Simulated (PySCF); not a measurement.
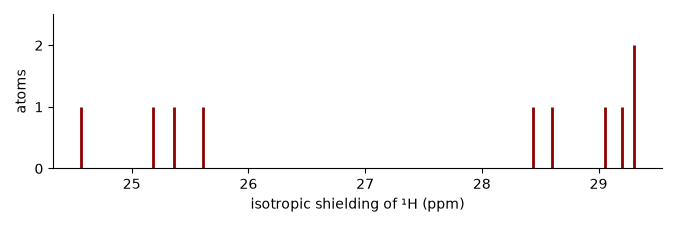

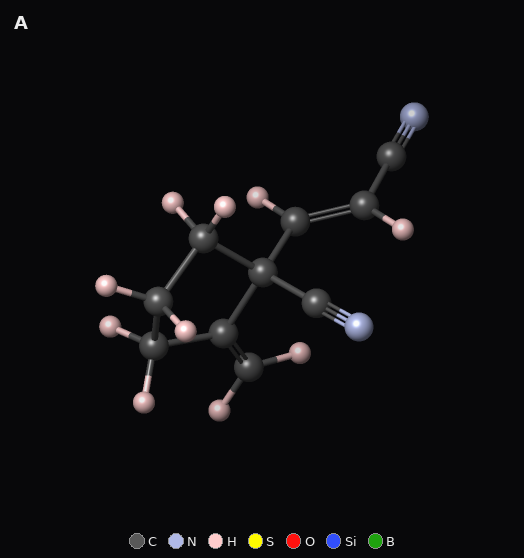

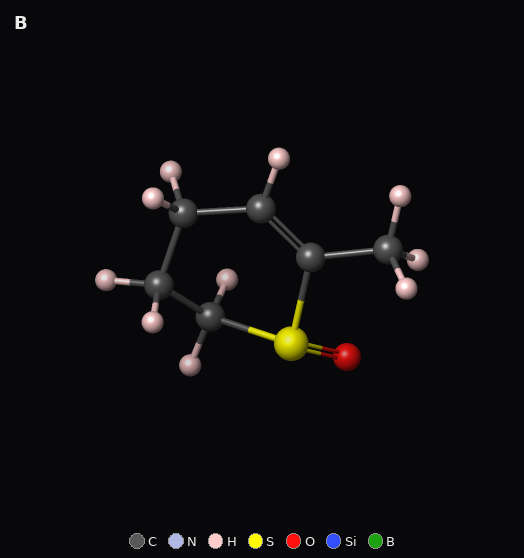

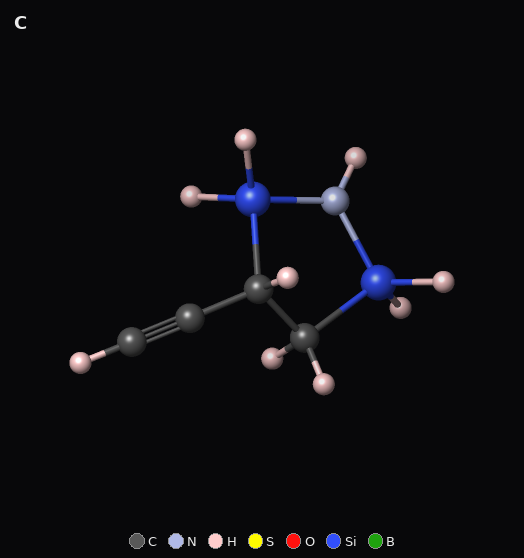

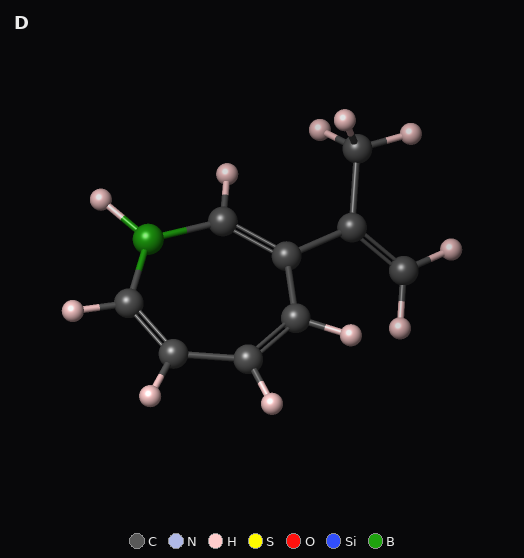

The sticks are computed shieldings of one of the molecules, for one fixed geometry (PBE0-D3(BJ)/def2-SVP) with near-equal lines merged to their mean. Low shielding means a high chemical shift. Method: GIAO PBE0/pcSseg-1 NMR shielding, non-relativistic, IEF-PCM dichloromethane (PySCF 2.14.0).

**Which molecule gives this pattern?**

A, `C=C1CCC[C@]1(C#N)/C=C/C#N`. Its 10 H atoms give lines at 24.56, 25.18, 25.36, 25.61, 28.44, 28.60, 29.06, 29.20, 29.30 (2 atoms) ppm.

Cost: 4 timed runs behind this (PBE0/pcSseg-1 NMR shielding; inputs of 16 to 22 atoms) needed 21 to 47 s of wall time each, on one thread of various AMD EPYC, Arm Neoverse and Intel Xeon processors. The hosts were shared with other jobs.
